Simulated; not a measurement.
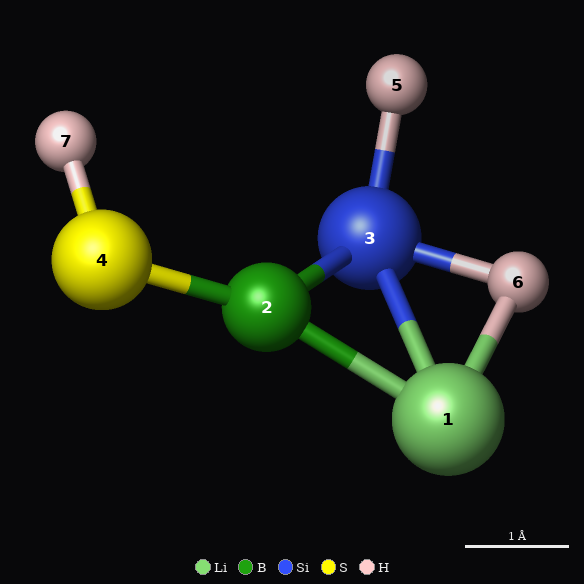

Orthographic view with a scale bar. Charge −1, singlet. Computed geometry: PBE0-D4/def2-TZVPD optimisation. No frequency run is at hand to confirm it as a minimum.

Give an XYZ file in the frame of the picture: x to the right, y up, z towards the viewer, origin at the mean of the atomic positions.

```xyz
7
BH3LiSSi
Li   1.36  -1.68   0.44
B   -0.42  -0.58   0.55
Si   0.59   0.09  -0.99
S   -2.03  -0.12   1.15
H    0.85   1.59  -1.06
H    2.04  -0.34  -0.59
H   -2.39   1.04   0.51
```

Run time: the PBE0-D4/def2-TZVPD relaxation behind this (7 atoms in its input) took 88 s of wall time on 2 threads of Arm Neoverse V2. The host was shared, and the program was a development build.
